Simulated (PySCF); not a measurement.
# C2H6OSi: core binding energies at several levels of theory, part 2 of 3

PySCF 2.14.0. Atoms count from 0.

### 6 Core-electron binding energies: PBE, X2C

Job settings and geometry (Å):

```
{"job": {"kind": "xps", "xc": "PBE"}, "charge": 0, "multiplicity": 1}
C      1.566979    -0.126566     0.399127
C      0.978815     0.467494    -0.642410
O     -0.341764     0.522945    -0.904984
Si    -1.573145    -0.145346     0.027890
H      2.653148    -0.095018     0.490347
H      1.005840    -0.651181     1.178007
H      1.564085     0.987328    -1.409066
H     -1.404274    -1.625206     0.128247
H     -1.565659     0.446564     1.398274
H     -2.829459     0.194875    -0.687776
```

Level: delta-SCF UKS PBE, pcX-2 on the ionised atom, pcseg-1 elsewhere, spin-free X2C.

Standard output:

```text
ground state, core basis on atom 0 (C), 121 functions
  cycle   1  E = -444.70655082  |g| = 6.62e-01
  cycle   2  E = -444.43024768  |g| = 1.33e+00
  cycle   3  E = -444.78828059  |g| = 2.12e-01
  cycle   4  E = -444.79555868  |g| = 1.13e-01
  cycle   5  E = -444.79865715  |g| = 3.38e-02
  cycle   6  E = -444.79894923  |g| = 8.02e-03
  cycle   7  E = -444.79896708  |g| = 7.99e-04
  cycle   8  E = -444.79896746  |g| = 1.54e-04
  E(ground) = -444.79907542 Eh
hole in C 1s of atom 0
  cycle   1  E = -433.60208801  |g| = 1.52e+00
  cycle   2  E = -432.39746908  |g| = 2.16e+00
  cycle   3  E = -433.98395952  |g| = 6.74e-01
  cycle   4  E = -434.04292192  |g| = 5.69e-01
  cycle   5  E = -434.16690120  |g| = 6.68e-02
  cycle   6  E = -434.16845555  |g| = 2.61e-02
  cycle   7  E = -434.16876404  |g| = 8.04e-03
  cycle   8  E = -434.16879705  |g| = 1.19e-03
  cycle   9  E = -434.16879906  |g| = 3.70e-04
  E(ion) = -434.16886802 Eh   <S^2> = 0.7652   hole on atom = 1.000   binding energy = 289.263 eV
ground state, core basis on atom 1 (C), 121 functions
  cycle   1  E = -444.80086153  |g| = 7.54e-02
  cycle   2  E = -444.80024869  |g| = 5.49e-02
  cycle   3  E = -444.79991454  |g| = 6.42e-02
  cycle   4  E = -444.80095387  |g| = 1.72e-02
  cycle   5  E = -444.80101767  |g| = 1.80e-03
  cycle   6  E = -444.80101942  |g| = 3.48e-04
  E(ground) = -444.80100305 Eh
hole in C 1s of atom 1
  cycle   1  E = -433.53493076  |g| = 1.52e+00
  cycle   2  E = -431.46424119  |g| = 2.57e+00
  cycle   3  E = -433.97557474  |g| = 4.95e-01
  cycle   4  E = -433.94113215  |g| = 5.86e-01
  cycle   5  E = -434.07760189  |g| = 1.67e-01
  cycle   6  E = -434.09138386  |g| = 4.48e-02
  cycle   7  E = -434.09241629  |g| = 2.13e-02
  cycle   8  E = -434.09263589  |g| = 3.28e-03
  cycle   9  E = -434.09264733  |g| = 1.12e-03
  cycle  10  E = -434.09264992  |g| = 4.84e-04
  E(ion) = -434.09264350 Eh   <S^2> = 0.7745   hole on atom = 1.000   binding energy = 291.389 eV
ground state, core basis on atom 2 (O), 121 functions
  cycle   1  E = -444.82864206  |g| = 1.16e-01
  cycle   2  E = -444.82731509  |g| = 9.38e-02
  cycle   3  E = -444.82699042  |g| = 1.00e-01
  cycle   4  E = -444.82882701  |g| = 2.07e-02
  cycle   5  E = -444.82893923  |g| = 2.26e-03
  cycle   6  E = -444.82893936  |g| = 3.52e-04
  E(ground) = -444.82883395 Eh
hole in O 1s of atom 2
  cycle   1  E = -424.23845702  |g| = 2.26e+00
  cycle   2  E = -423.04382055  |g| = 2.65e+00
  cycle   3  E = -424.76202202  |g| = 7.66e-01
  cycle   4  E = -424.80813757  |g| = 6.73e-01
  cycle   5  E = -425.06493890  |g| = 9.52e-02
  cycle   6  E = -425.06795095  |g| = 2.95e-02
  cycle   7  E = -425.06835209  |g| = 7.15e-03
  cycle   8  E = -425.06837719  |g| = 8.55e-04
  cycle   9  E = -425.06837774  |g| = 2.67e-04
  E(ion) = -425.06809331 Eh   <S^2> = 0.7565   hole on atom = 1.000   binding energy = 537.717 eV
ground state, core basis on atom 3 (Si), 132 functions
  cycle   1  E = -444.86881629  |g| = 2.76e-01
  cycle   2  E = -444.86575074  |g| = 1.51e-01
  cycle   3  E = -444.86013414  |g| = 2.18e-01
  cycle   4  E = -444.86939307  |g| = 3.95e-02
  cycle   5  E = -444.86977629  |g| = 1.22e-02
  cycle   6  E = -444.86981435  |g| = 1.46e-03
  cycle   7  E = -444.86981372  |g| = 4.61e-04
  E(ground) = -444.86982664 Eh
hole in Si 1s of atom 3
  cycle   1  E = -376.01745327  |g| = 4.41e+00
  cycle   2  E = -374.74503793  |g| = 2.60e+00
  cycle   3  E = -373.88988171  |g| = 2.09e+00
  cycle   4  E = -376.97672580  |g| = 4.91e-01
  cycle   5  E = -377.00974886  |g| = 4.57e-01
  cycle   6  E = -377.07532714  |g| = 1.90e-01
  cycle   7  E = -377.09181960  |g| = 4.94e-02
  cycle   8  E = -377.09299236  |g| = 2.10e-02
  cycle   9  E = -377.09322124  |g| = 3.08e-03
  cycle  10  E = -377.09322598  |g| = 6.92e-04
  cycle  11  E = -377.09322671  |g| = 1.17e-04
  E(ion) = -377.09329498 Eh   <S^2> = 0.7514   hole on atom = 1.000   binding energy = 1844.293 eV
hole in Si 2p of atom 3
  cycle   1  E = -440.60473250  |g| = 1.23e+00
  cycle   2  E = -439.17900855  |g| = 1.63e+00
  cycle   3  E = -440.51313260  |g| = 8.46e-01
  cycle   4  E = -440.88110360  |g| = 2.81e-01
  cycle   5  E = -440.88073782  |g| = 3.17e-01
  cycle   6  E = -440.92299134  |g| = 6.24e-02
  cycle   7  E = -440.92460627  |g| = 3.33e-02
  cycle   8  E = -440.92514789  |g| = 8.84e-03
  cycle   9  E = -440.92518847  |g| = 6.48e-04
  cycle  10  E = -440.92518958  |g| = 2.16e-04
  E(ion) = -440.92523711 Eh   <S^2> = 0.7517   hole on atom = 1.002   binding energy = 107.338 eV
  2p3/2 = 107.077 eV   2p1/2 = 107.703 eV
```

It took 12 s on 1 thread of Arm Neoverse V2, shared host; peak memory 0.45 GiB.

Binding energies by hole, beside the orbital energy of the ground state; the difference holds orbital relaxation and, for a density functional, its self-interaction error:

| hole | stands for | environment | ΔSCF (eV; 2p as the shell's mean) | −ε (eV) | ⟨S²⟩ |
| --- | --- | --- | --- | --- | --- |
| C1s on C0 | C0 | β carbon of an enol-ether or enamine type C=C | 289.26 | 268.8 | 0.765 |
| C1s on C1 | C1 | alkene carbon bearing oxygen | 291.39 | 270.7 | 0.774 |
| O1s on O2 | O2 | oxygen bonded to C, Si | 537.72 | 511.3 | 0.757 |
| Si1s on Si3 | Si3 | silicon bonded to O, 3 H | 1844.29 | 1784.3 | 0.751 |
| Si2p on Si3 | Si3 | silicon bonded to O, 3 H | 107.29 | 94.8 | 0.752 |

With the spin-orbit splitting: Si3 2p3/2 107.08, 2p1/2 107.70 eV. The table gives each 2p level as the mean over the whole 2p shell (two parts 2p3/2, one part 2p1/2), which differs a little from the single hole in the log.

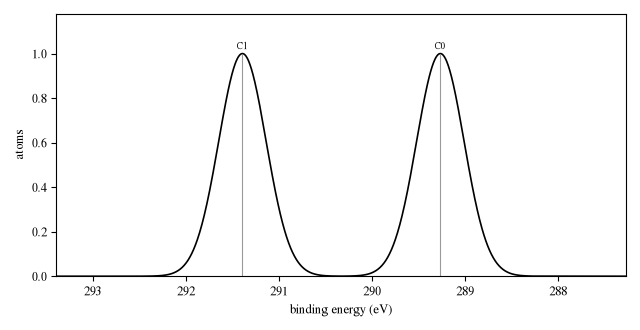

The C1s photoelectron lines, weighted by the number of atoms. Lines are broadened to a width of 0.60 eV (Gaussian).

### 7 X-ray photoelectron lines: HF, X2C

The job, as its differences from that of step 6:

```diff
@@ -1,2 +1,2 @@
-{"job": {"kind": "xps", "xc": "PBE"}, "charge": 0, "multiplicity": 1}
+{"job": {"kind": "xps", "xc": "HF"}, "charge": 0, "multiplicity": 1}
 C      1.566979    -0.126566     0.399127
```

With the program's defaults for keys left out, this is: delta-SCF UKS HF, pcX-2 on the ionised atom, pcseg-1 elsewhere, spin-free X2C.

Standard output:

```text
ground state, core basis on atom 0 (C), 121 functions
  cycle   1  E = -443.54294666  |g| = 4.93e-01
  cycle   2  E = -443.59962809  |g| = 2.44e-01
  cycle   3  E = -443.61141553  |g| = 6.73e-02
  cycle   4  E = -443.61263578  |g| = 1.30e-02
  cycle   5  E = -443.61269233  |g| = 4.60e-03
  cycle   6  E = -443.61269869  |g| = 9.64e-04
  cycle   7  E = -443.61269944  |g| = 3.65e-04
  E(ground) = -443.61269944 Eh
hole in C 1s of atom 0
  cycle   1  E = -432.38746376  |g| = 1.49e+00
  cycle   2  E = -432.72577997  |g| = 8.29e-01
  cycle   3  E = -432.94830473  |g| = 1.25e-01
  cycle   4  E = -432.95535225  |g| = 4.55e-02
  cycle   5  E = -432.95657987  |g| = 2.08e-02
  cycle   6  E = -432.95744308  |g| = 1.25e-02
  cycle   7  E = -432.95784754  |g| = 7.59e-03
  cycle   8  E = -432.95808880  |g| = 4.70e-03
  cycle   9  E = -432.95820806  |g| = 1.49e-03
  cycle  10  E = -432.95821942  |g| = 5.57e-04
  cycle  11  E = -432.95822030  |g| = 1.89e-04
  E(ion) = -432.95822030 Eh   <S^2> = 0.8251   hole on atom = 1.000   binding energy = 289.923 eV
ground state, core basis on atom 1 (C), 121 functions
  cycle   1  E = -443.61591867  |g| = 2.94e-02
  cycle   2  E = -443.61601777  |g| = 6.41e-03
  cycle   3  E = -443.61602673  |g| = 3.37e-03
  cycle   4  E = -443.61602932  |g| = 4.54e-04
  E(ground) = -443.61602932 Eh
hole in C 1s of atom 1
  cycle   1  E = -432.30747633  |g| = 1.49e+00
  cycle   2  E = -432.59621921  |g| = 9.06e-01
  cycle   3  E = -432.86075389  |g| = 1.39e-01
  cycle   4  E = -432.87051739  |g| = 3.93e-02
  cycle   5  E = -432.87221977  |g| = 2.58e-02
  cycle   6  E = -432.87435411  |g| = 2.11e-02
  cycle   7  E = -432.87681392  |g| = 1.89e-02
  cycle   8  E = -432.87911613  |g| = 1.56e-02
  cycle   9  E = -432.88180554  |g| = 7.63e-03
  cycle  10  E = -432.88178278  |g| = 4.02e-03
  cycle  11  E = -432.88185938  |g| = 2.22e-03
  cycle  12  E = -432.88187410  |g| = 8.16e-04
  cycle  13  E = -432.88187747  |g| = 2.55e-04
  E(ion) = -432.88187747 Eh   <S^2> = 1.1354   hole on atom = 1.000   binding energy = 292.091 eV
ground state, core basis on atom 2 (O), 121 functions
  cycle   1  E = -443.64778308  |g| = 4.01e-02
  cycle   2  E = -443.64794643  |g| = 9.96e-03
  cycle   3  E = -443.64796171  |g| = 5.83e-03
  cycle   4  E = -443.64796740  |g| = 7.09e-04
  cycle   5  E = -443.64796764  |g| = 2.63e-04
  E(ground) = -443.64796764 Eh
hole in O 1s of atom 2
  cycle   1  E = -423.05719670  |g| = 2.21e+00
  cycle   2  E = -423.57079960  |g| = 1.18e+00
  cycle   3  E = -423.87577478  |g| = 1.13e-01
  cycle   4  E = -423.87984642  |g| = 2.80e-02
  cycle   5  E = -423.88028875  |g| = 1.32e-02
  cycle   6  E = -423.88048207  |g| = 5.30e-03
  cycle   7  E = -423.88051529  |g| = 1.81e-03
  cycle   8  E = -423.88052191  |g| = 1.21e-03
  cycle   9  E = -423.88052703  |g| = 1.13e-03
  cycle  10  E = -423.88053257  |g| = 1.12e-03
  cycle  11  E = -423.88053921  |g| = 1.12e-03
  cycle  12  E = -423.88057508  |g| = 1.09e-03
  cycle  13  E = -423.88071535  |g| = 9.65e-04
  cycle  14  E = -423.88066134  |g| = 9.98e-04
  cycle  15  E = -423.88068641  |g| = 1.70e-03
  cycle  16  E = -423.88069137  |g| = 9.47e-04
  cycle  17  E = -423.88072058  |g| = 4.40e-04
  cycle  18  E = -423.88072704  |g| = 4.73e-05
  E(ion) = -423.88072704 Eh   <S^2> = 0.8146   hole on atom = 1.000   binding energy = 537.894 eV
ground state, core basis on atom 3 (Si), 132 functions
  cycle   1  E = -443.68505964  |g| = 8.46e-02
  cycle   2  E = -443.68545060  |g| = 3.15e-02
  cycle   3  E = -443.68559851  |g| = 1.18e-02
  cycle   4  E = -443.68562515  |g| = 9.71e-04
  cycle   5  E = -443.68562555  |g| = 3.77e-04
  E(ground) = -443.68562555 Eh
hole in Si 1s of atom 3
  cycle   1  E = -374.71180360  |g| = 4.31e+00
  cycle   2  E = -375.65706414  |g| = 9.91e-01
  cycle   3  E = -375.74493005  |g| = 9.19e-02
  cycle   4  E = -375.74686795  |g| = 3.88e-02
  cycle   5  E = -375.74746949  |g| = 8.25e-03
  cycle   6  E = -375.74752449  |g| = 3.28e-03
  cycle   7  E = -375.74754331  |g| = 1.71e-03
  cycle   8  E = -375.74755060  |g| = 7.00e-04
  cycle   9  E = -375.74755182  |g| = 3.18e-04
  E(ion) = -375.74755182 Eh   <S^2> = 0.7545   hole on atom = 1.000   binding energy = 1848.689 eV
hole in Si 2p of atom 3
  cycle   1  E = -439.42663572  |g| = 1.20e+00
  cycle   2  E = -439.70987199  |g| = 3.78e-01
  cycle   3  E = -439.73302428  |g| = 3.80e-02
  cycle   4  E = -439.73357495  |g| = 2.10e-02
  cycle   5  E = -439.73380534  |g| = 7.36e-03
  cycle   6  E = -439.73387522  |g| = 3.81e-03
  cycle   7  E = -439.73390671  |g| = 1.70e-03
  cycle   8  E = -439.73391355  |g| = 6.64e-04
  cycle   9  E = -439.73391445  |g| = 2.68e-04
  E(ion) = -439.73391445 Eh   <S^2> = 0.7581   hole on atom = 1.002   binding energy = 107.532 eV
  2p3/2 = 107.322 eV   2p1/2 = 107.916 eV
```

Wall time 12 s (1 thread of Arm Neoverse V2, shared host); peak memory 0.41 GiB.

Binding energies by hole, beside the orbital energy of the ground state; the difference holds orbital relaxation and, for a density functional, its self-interaction error:

| hole | stands for | environment | ΔSCF (eV; 2p as the shell's mean) | −ε (eV) | ⟨S²⟩ |
| --- | --- | --- | --- | --- | --- |
| C1s on C0 | C0 | β carbon of an enol-ether or enamine type C=C | 289.92 | 305.4 | 0.825 |
| C1s on C1 | C1 | alkene carbon bearing oxygen | 292.09 (doubtful) | 307.7 | 1.135 |
| O1s on O2 | O2 | oxygen bonded to C, Si | 537.89 | 560.3 | 0.815 |
| Si1s on Si3 | Si3 | silicon bonded to O, 3 H | 1848.69 | 1876.9 | 0.754 |
| Si2p on Si3 | Si3 | silicon bonded to O, 3 H | 107.52 | 115.9 | 0.758 |

Doubtful: the ion did not converge, its hole moved, or its ⟨S²⟩ is well above 0.75.

With the spin-orbit splitting: Si3 2p3/2 107.32, 2p1/2 107.92 eV. The table gives each 2p level as the mean over the whole 2p shell (two parts 2p3/2, one part 2p1/2), which differs a little from the single hole in the log.

### 8 Core-electron binding energies: SCAN, X2C

The job, as its differences from that of step 7:

```diff
@@ -1,2 +1,2 @@
-{"job": {"kind": "xps", "xc": "HF"}, "charge": 0, "multiplicity": 1}
+{"job": {"kind": "xps", "basis": "pcX-1"}, "charge": 0, "multiplicity": 1}
 C      1.566979    -0.126566     0.399127
```

Method: delta-SCF UKS SCAN, pcX-1 on the ionised atom, pcseg-1 elsewhere, spin-free X2C.

Standard output:

```text
ground state, core basis on atom 0 (C), 100 functions
  cycle   1  E = -444.97213357  |g| = 5.90e-01
  cycle   2  E = -444.83612866  |g| = 1.02e+00
  cycle   3  E = -445.03750177  |g| = 1.66e-01
  cycle   4  E = -445.04253437  |g| = 7.10e-02
  cycle   5  E = -445.04375506  |g| = 2.46e-02
  cycle   6  E = -445.04391530  |g| = 5.14e-03
  cycle   7  E = -445.04392045  |g| = 5.89e-04
  cycle   8  E = -445.04392143  |g| = 1.32e-04
  E(ground) = -445.08225055 Eh
hole in C 1s of atom 0
  cycle   1  E = -433.81388332  |g| = 1.50e+00
  cycle   2  E = -433.03102914  |g| = 1.87e+00
  cycle   3  E = -434.22719488  |g| = 6.14e-01
  cycle   4  E = -434.31298767  |g| = 4.21e-01
  cycle   5  E = -434.38122140  |g| = 6.57e-02
  cycle   6  E = -434.38258852  |g| = 2.55e-02
  cycle   7  E = -434.38293281  |g| = 5.42e-03
  cycle   8  E = -434.38295607  |g| = 1.68e-03
  cycle   9  E = -434.38296045  |g| = 9.13e-04
  cycle  10  E = -434.38296161  |g| = 2.48e-04
  E(ion) = -434.42091331 Eh   <S^2> = 0.7760   hole on atom = 1.000   binding energy = 290.110 eV
ground state, core basis on atom 1 (C), 100 functions
  cycle   1  E = -445.04329832  |g| = 5.32e-02
  cycle   2  E = -445.04055680  |g| = 1.12e-01
  cycle   3  E = -445.04393103  |g| = 1.26e-02
  cycle   4  E = -445.04395869  |g| = 7.06e-03
  cycle   5  E = -445.04396790  |g| = 7.79e-04
  cycle   6  E = -445.04396777  |g| = 2.06e-04
  E(ground) = -445.08201965 Eh
hole in C 1s of atom 1
  cycle   1  E = -433.73764055  |g| = 1.50e+00
  cycle   2  E = -432.54028799  |g| = 2.12e+00
  cycle   3  E = -434.18029219  |g| = 4.99e-01
  cycle   4  E = -434.19385664  |g| = 4.53e-01
  cycle   5  E = -434.29337988  |g| = 1.18e-01
  cycle   6  E = -434.29917604  |g| = 2.95e-02
  cycle   7  E = -434.29969607  |g| = 1.22e-02
  cycle   8  E = -434.29994103  |g| = 7.49e-03
  cycle   9  E = -434.30013232  |g| = 4.99e-03
  cycle  10  E = -434.30022810  |g| = 2.74e-03
  cycle  11  E = -434.30023964  |g| = 8.26e-04
  cycle  12  E = -434.30024070  |g| = 2.72e-04
  E(ion) = -434.33733297 Eh   <S^2> = 0.8431   hole on atom = 1.000   binding energy = 292.378 eV
ground state, core basis on atom 2 (O), 100 functions
  cycle   1  E = -445.04649328  |g| = 4.11e-02
  cycle   2  E = -445.04547560  |g| = 7.07e-02
  cycle   3  E = -445.04676593  |g| = 1.54e-02
  cycle   4  E = -445.04681593  |g| = 7.72e-03
  cycle   5  E = -445.04682737  |g| = 1.75e-03
  cycle   6  E = -445.04682783  |g| = 2.01e-04
  E(ground) = -445.08212885 Eh
hole in O 1s of atom 2
  cycle   1  E = -424.42518722  |g| = 2.23e+00
  cycle   2  E = -423.70173497  |g| = 2.30e+00
  cycle   3  E = -425.03177747  |g| = 6.57e-01
  cycle   4  E = -425.09173493  |g| = 5.16e-01
  cycle   5  E = -425.24333946  |g| = 6.97e-02
  cycle   6  E = -425.24509912  |g| = 2.11e-02
  cycle   7  E = -425.24532166  |g| = 6.10e-03
  cycle   8  E = -425.24534709  |g| = 1.72e-03
  cycle   9  E = -425.24535425  |g| = 1.32e-03
  cycle  10  E = -425.24536177  |g| = 1.16e-03
  cycle  11  E = -425.24537808  |g| = 7.81e-04
  cycle  12  E = -425.24538643  |g| = 3.68e-04
  E(ion) = -425.28153184 Eh   <S^2> = 0.7661   hole on atom = 1.000   binding energy = 538.802 eV
ground state, core basis on atom 3 (Si), 112 functions
  cycle   1  E = -445.14220084  |g| = 1.84e-01
  cycle   2  E = -445.14219405  |g| = 4.52e-02
  cycle   3  E = -445.14191924  |g| = 5.12e-02
  cycle   4  E = -445.14233343  |g| = 1.74e-02
  cycle   5  E = -445.14239346  |g| = 4.34e-03
  cycle   6  E = -445.14239799  |g| = 4.79e-04
  E(ground) = -445.13859723 Eh
hole in Si 1s of atom 3
  cycle   1  E = -376.18531302  |g| = 4.35e+00
  cycle   2  E = -375.26337861  |g| = 2.31e+00
  cycle   3  E = -374.93370277  |g| = 1.93e+00
  cycle   4  E = -377.08612342  |g| = 5.60e-01
  cycle   5  E = -377.12335679  |g| = 5.09e-01
  cycle   6  E = -377.22179035  |g| = 1.18e-01
  cycle   7  E = -377.22804779  |g| = 5.33e-02
  cycle   8  E = -377.22946143  |g| = 2.13e-02
  cycle   9  E = -377.22969416  |g| = 2.96e-03
  cycle  10  E = -377.22969930  |g| = 5.64e-04
  cycle  11  E = -377.22969970  |g| = 1.34e-04
  E(ion) = -377.23396031 Eh   <S^2> = 0.7522   hole on atom = 1.000   binding energy = 1847.779 eV
hole in Si 2p of atom 3
  cycle   1  E = -440.84198631  |g| = 1.22e+00
  cycle   2  E = -440.18030705  |g| = 1.31e+00
  cycle   3  E = -440.96368788  |g| = 5.54e-01
  cycle   4  E = -441.14004247  |g| = 1.54e-01
  cycle   5  E = -441.13522675  |g| = 1.97e-01
  cycle   6  E = -441.15222912  |g| = 3.03e-02
  cycle   7  E = -441.15271580  |g| = 9.95e-03
  cycle   8  E = -441.15275504  |g| = 5.21e-03
  cycle   9  E = -441.15276831  |g| = 9.50e-04
  cycle  10  E = -441.15276888  |g| = 2.60e-04
  E(ion) = -441.15974316 Eh   <S^2> = 0.7513   hole on atom = 1.002   binding energy = 108.270 eV
  2p3/2 = 108.010 eV   2p1/2 = 108.633 eV
```

It took 15 s on 1 thread of Arm Neoverse V2, shared host; peak memory 0.41 GiB.

Binding energies by hole, beside the orbital energy of the ground state; the difference holds orbital relaxation and, for a density functional, its self-interaction error:

| hole | stands for | environment | ΔSCF (eV; 2p as the shell's mean) | −ε (eV) | ⟨S²⟩ |
| --- | --- | --- | --- | --- | --- |
| C1s on C0 | C0 | β carbon of an enol-ether or enamine type C=C | 290.11 | 273.2 | 0.776 |
| C1s on C1 | C1 | alkene carbon bearing oxygen | 292.38 | 275.3 | 0.843 |
| O1s on O2 | O2 | oxygen bonded to C, Si | 538.80 | 517.1 | 0.766 |
| Si1s on Si3 | Si3 | silicon bonded to O, 3 H | 1847.78 | 1794.2 | 0.752 |
| Si2p on Si3 | Si3 | silicon bonded to O, 3 H | 108.22 | 97.0 | 0.751 |

With the spin-orbit splitting: Si3 2p3/2 108.01, 2p1/2 108.63 eV. The table gives each 2p level as the mean over the whole 2p shell (two parts 2p3/2, one part 2p1/2), which differs a little from the single hole in the log.

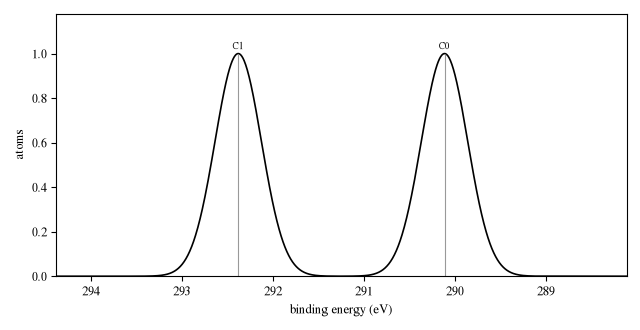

The C1s photoelectron lines, weighted by the number of atoms. Lines are broadened to a width of 0.60 eV (Gaussian).

(Part 2 of 3 ends here.)
